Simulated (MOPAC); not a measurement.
# CH5GeS (SMILES [CH3][GeH][SH]): PM3

What is the adiabatic ionisation energy of CH5GeS at PM3? 

Program for the calculation: MOPAC 23.2.5.

7 further runs of the same task are left out: 7 set aside as unsound or not needed.

**1. Starting point**

The species is CH5GeS (8 atoms), meant as a doublet with charge 0. As SMILES, `[CH3][GeH][SH]`. All atoms were displaced at random from a relaxed shape. The run starts from this shape.

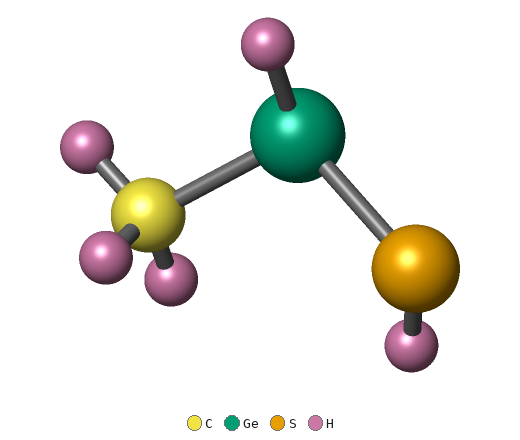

The structure, seen from a chosen angle (carbon yellow, germanium teal, sulfur amber, hydrogen pink).

**2. A geometry optimisation at PM3**

Input file calc.mop:

```
PM3 GRADIENTS MULLIK CHARGE=0 GNORM=0.01 DISP CYCLES=300 DOUBLET AUX(PRECISION=6) T=10M THREADS=1
job CH5GeS

C     -0.731102     0.646041    -0.552784
Ge     0.947447    -0.414989    -0.386066
S      1.020845    -1.382705     1.600682
H     -0.783213     1.348303     0.231907
H     -1.588999    -0.042756    -0.530744
H     -0.739534     1.175108    -1.526441
H      2.179201     0.541162    -0.396206
H     -0.205378    -1.933965     1.480385
```

Command:

```console
$ mopac calc.mop
```

calc.out:

```text
MOPAC v23.2.5
PM3 CALCULATION RESULTS
[...]
 *  GNORM      - EXIT WHEN GRADIENT NORM DROPS BELOW 0.010
[...]
           Empirical Formula: C H5 Ge S  =     8 atoms
      MOLECULAR POINT GROUP   :   C1
[...]
 CYCLE:     1 TIME:   0.008 TIME LEFT: 10.00M  GRAD.:    78.542 HEAT:  11.51141
[...]
 CYCLE:   102 TIME:   0.004 TIME LEFT:  9.99M  GRAD.:     0.008 HEAT:  1.294262
[...]
     SCF FIELD WAS ACHIEVED
[...]
                              SUM =          1.29426 KCAL/MOL = FINAL HEAT OF FORMATION
          TOTAL ENERGY            =       -469.47748 EV
          ELECTRONIC ENERGY       =      -1201.63391 EV
          CORE-CORE REPULSION     =        732.15644 EV
          COSMO AREA              =        117.89 SQUARE ANGSTROMS
          COSMO VOLUME            =        107.87 CUBIC ANGSTROMS
          GRADIENT NORM           =          0.00837          =       0.00296 PER ATOM
          IONIZATION POTENTIAL    =          8.949784 EV
          ALPHA SOMO LUMO (EV)    =         -8.950 -1.909
          BETA  SOMO LUMO (EV)    =        -10.095 -2.410
          NO. OF ALPHA ELECTRONS  =         10
          NO. OF BETA  ELECTRONS  =          9
          MOLECULAR WEIGHT        =        121.7005         POINT GROUP:  Cs
[...]
                             CARTESIAN COORDINATES
   1    C       -0.726094494     0.617057198    -0.708480850
   2   Ge        0.909254643    -0.182767422    -0.094195397
   3    S        1.086242835    -1.670421879     1.400446046
   4    H       -0.730976001     1.693529094    -0.520705719
   5    H       -1.586280249     0.179986753    -0.196801706
   6    H       -0.858298256     0.466420224    -1.782582085
   7    H        2.152562694     0.318171682    -0.755599280
   8    H       -0.176935906    -1.818254049     1.704416868
           Empirical Formula: C H5 Ge S  =     8 atoms
      MOLECULAR POINT GROUP   :   Cs
[...]
              NET ATOMIC CHARGES AND DIPOLE CONTRIBUTIONS
  ATOM NO.   TYPE          CHARGE      No. of ELECS.   s-Pop       p-Pop
    1          C          -0.286795        4.2868     1.16704     3.11975
    2         Ge           0.219807        3.7802     0.61108     3.16912
    3          S          -0.077613        6.0776     1.89809     4.17952
    4          H           0.069749        0.9303     0.93025
    5          H           0.056597        0.9434     0.94340
    6          H           0.069841        0.9302     0.93016
    7          H          -0.071043        1.0710     1.07104
    8          H           0.019458        0.9805     0.98054
 DIPOLE           X         Y         Z       TOTAL
 POINT-CHG.    -0.160     0.074    -0.054     0.184
 HYBRID        -1.734     0.378    -0.174     1.783
 SUM           -1.894     0.452    -0.229     1.960
[...]
                    (S**2)  =    0.767324
[...]
 * JOB ENDED NORMALLY *
[...]
```

Wall time 0.36 s (1 thread of AMD EPYC 7R43 (Zen 3), shared host).

The path in brief:

```tsv
step	energy from the first frame kept (eV)	largest force (eV/Å)
0	0.0000	2.3369
5	-0.2823	0.3579
10	-0.4173	0.4742
15	-0.4367	0.0815
20	-0.4394	0.0577
25	-0.4397	0.0122
30	-0.4398	0.0062
35	-0.4399	0.0173
40	-0.4402	0.0068
45	-0.4406	0.0269
50	-0.4419	0.0647
55	-0.4423	0.0423
60	-0.4425	0.0260
65	-0.4427	0.0072
70	-0.4429	0.0150
75	-0.4430	0.0044
80	-0.4429	0.0014
85	-0.4430	0.0031
90	-0.4430	0.0411
95	-0.4430	0.0278
100	-0.4431	0.0003
101	-0.4431	0.0002
```

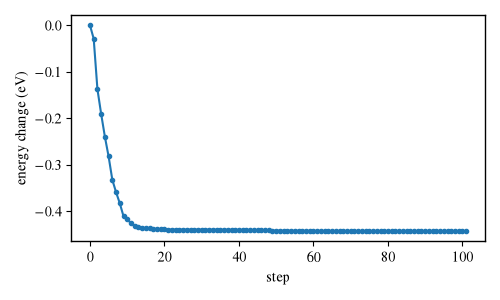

Energy along the run.

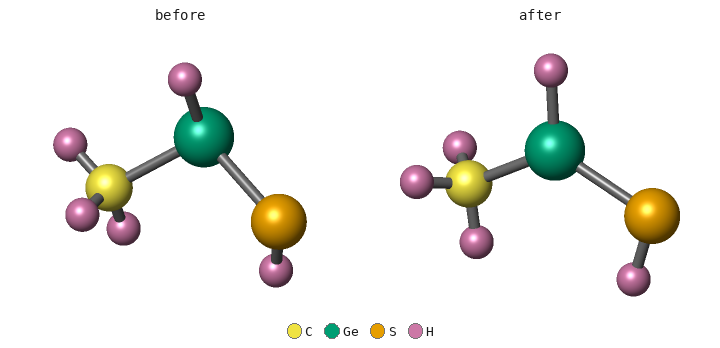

Before and after, at one scale.

After the run. Bond lengths: C1–Ge2 1.921 Å, Ge2–S3 2.116 Å, C1–H4 1.093 Å, C1–H5 1.092 Å, C1–H6 1.093 Å, Ge2–H7 1.495 Å, S3–H8 1.308 Å. Angles: C1–Ge2–S3 126.1°, C1–Ge2–H7 115.3°, S3–Ge2–H7 118.6°, Ge2–C1–H4 111.0°, Ge2–C1–H5 110.7°, Ge2–C1–H6 111.1°, Ge2–S3–H8 99.4°, H4–C1–H5 108.1°, H4–C1–H6 107.7°, H5–C1–H6 108.1°.

**3. The singlet cation: a geometry optimisation at PM3**

Input file job.mop:

```
PM3 CYCLES=300 CHARGE=1 DISP GNORM=0.05 AUX(PRECISION=9) THREADS=1
optimise of CH5GeS

C     -0.726094 1     0.617057 1    -0.708481 1
Ge     0.909255 1    -0.182767 1    -0.094195 1
S      1.086243 1    -1.670422 1     1.400446 1
H     -0.730976 1     1.693529 1    -0.520706 1
H     -1.586280 1     0.179987 1    -0.196802 1
H     -0.858298 1     0.466420 1    -1.782582 1
H      2.152563 1     0.318172 1    -0.755599 1
H     -0.176936 1    -1.818254 1     1.704417 1
```

Command:

```console
$ mopac job.mop
```

job.out:

```text
MOPAC v23.2.5
PM3 CALCULATION RESULTS
[...]
 *  GNORM      - EXIT WHEN GRADIENT NORM DROPS BELOW 0.050
[...]
           Empirical Formula: C H5 Ge S  =     8 atoms
      MOLECULAR POINT GROUP   :   Cs
[...]
 CYCLE:     1 TIME:   0.004 TIME LEFT:  2.00D  GRAD.:    22.374 HEAT:  199.4478
[...]
 CYCLE:    25 TIME:   0.004 TIME LEFT:  2.00D  GRAD.:     0.048 HEAT:  198.4925
[...]
     SCF FIELD WAS ACHIEVED
[...]
                              SUM =        198.49253 KCAL/MOL = FINAL HEAT OF FORMATION
          TOTAL ENERGY            =       -460.92615 EV
          ELECTRONIC ENERGY       =      -1197.40192 EV
          CORE-CORE REPULSION     =        736.47577 EV
          COSMO AREA              =        116.51 SQUARE ANGSTROMS
          COSMO VOLUME            =        106.23 CUBIC ANGSTROMS
          GRADIENT NORM           =          0.04832          =       0.01708 PER ATOM
          IONIZATION POTENTIAL    =         15.950973 EV
          HOMO LUMO ENERGIES (EV) =        -15.951 -8.009
          NO. OF FILLED LEVELS    =          9
          MOLECULAR WEIGHT        =        121.7005         POINT GROUP:  Cs
[...]
                             CARTESIAN COORDINATES
   1    C       -0.715728323     0.621806964    -0.715386728
   2   Ge        0.877116881    -0.207018183    -0.064883935
   3    S        1.106140984    -1.630718114     1.357161777
   4    H       -0.682415482     1.705459348    -0.542479157
   5    H       -1.613814287     0.225681956    -0.235520629
   6    H       -0.810997222     0.475978809    -1.799130680
   7    H        2.145821677     0.277274718    -0.711867208
   8    H       -0.113787078    -1.879056701     1.756935445
           Empirical Formula: C H5 Ge S  =     8 atoms
      MOLECULAR POINT GROUP   :   Cs
[...]
              NET ATOMIC CHARGES AND DIPOLE CONTRIBUTIONS
  ATOM NO.   TYPE          CHARGE      No. of ELECS.   s-Pop       p-Pop
    1          C          -0.271346        4.2713     1.16895     3.10240
    2         Ge           0.696393        3.3036     0.85529     2.44832
    3          S           0.241413        5.7586     1.88683     3.87175
    4          H           0.109129        0.8909     0.89087
    5          H           0.085800        0.9142     0.91420
    6          H           0.109101        0.8909     0.89090
    7          H          -0.011209        1.0112     1.01121
    8          H           0.040718        0.9593     0.95928
 DIPOLE           X         Y         Z       TOTAL
 POINT-CHG.     0.033    -0.210     0.215     0.303
 HYBRID        -1.669     0.331    -0.134     1.706
 SUM           -1.635     0.121     0.082     1.642
[...]
 * JOB ENDED NORMALLY *
[...]
```

Wall time 0.1 s (1 thread of AMD EPYC 7R43 (Zen 3), shared host).

Steps, from the record of the run:

```tsv
step	energy from the first frame kept (eV)	largest force (eV/Å)
0	0.0000	0.7277
1	-0.0133	0.9265
2	-0.0223	0.7775
3	-0.0293	0.5004
4	-0.0342	0.2659
5	-0.0358	0.2002
6	-0.0369	0.1101
7	-0.0376	0.0823
8	-0.0382	0.0606
9	-0.0384	0.0380
10	-0.0388	0.0481
11	-0.0394	0.0641
12	-0.0400	0.0619
13	-0.0405	0.0517
14	-0.0407	0.0364
15	-0.0410	0.0308
16	-0.0411	0.0223
17	-0.0413	0.0195
18	-0.0413	0.0149
19	-0.0413	0.0122
20	-0.0414	0.0212
21	-0.0414	0.0123
22	-0.0414	0.0041
23	-0.0414	0.0022
24	-0.0414	0.0013
```

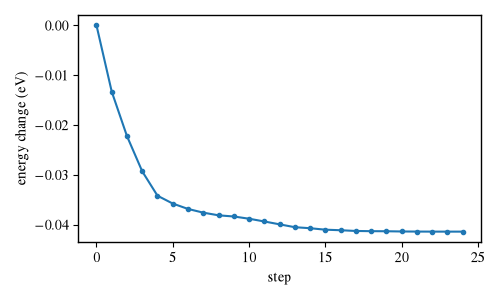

Energy along the run.

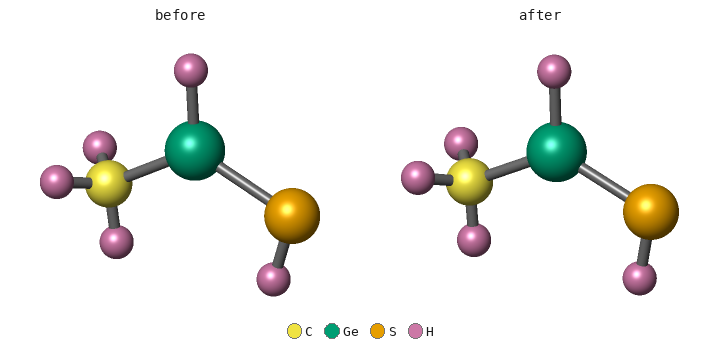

Before and after, at one scale.

After the run. Bond lengths: C1–Ge2 1.910 Å, Ge2–S3 2.025 Å, C1–H4 1.098 Å, C1–H5 1.093 Å, C1–H6 1.098 Å, Ge2–H7 1.504 Å, S3–H8 1.308 Å. Angles: C1–Ge2–S3 129.7°, C1–Ge2–H7 114.7°, S3–Ge2–H7 115.7°, Ge2–C1–H4 110.5°, Ge2–C1–H5 112.2°, Ge2–C1–H6 110.6°, Ge2–S3–H8 104.0°, H4–C1–H5 108.3°, H4–C1–H6 106.8°, H5–C1–H6 108.3°.

**4. Outcome**

Level: PM3.

| quantity | value |
| --- | --- |
| run 1, PM3: total energy at the end | -17.25298 Eh |
| run 1, PM3: dipole moment | 1.96 D |
| run 1, PM3: HOMO energy (over α and β) | -8.95 eV |
| run 1, PM3: LUMO energy (over α and β) | -2.41 eV |
| run 1, PM3: heat of formation | 1.3 kcal/mol |
| run 1, PM3: ⟨S²⟩ | 0.767 |
| singlet cation: total energy at the end | -16.93872 Eh |
| singlet cation: HOMO energy | -15.95 eV |
| singlet cation: LUMO energy | -8.01 eV |
| singlet cation: HOMO–LUMO gap | 7.94 eV |
| singlet cation: heat of formation | 198.5 kcal/mol |
| adiabatic ionisation energy (to the singlet cation, no zero-point term) | 8.551 eV |

The adiabatic ionisation energy (to the singlet cation, no zero-point term) is 8.55 eV (825 kJ/mol). The optimisation (run 1, PM3) took 101 steps and changed the energy by -0.443 eV. Mulliken charges (run 1, PM3) run from -0.59 on C1 to +0.50 on Ge2. The optimisation (singlet cation) took 24 steps and changed the energy by -0.041 eV.
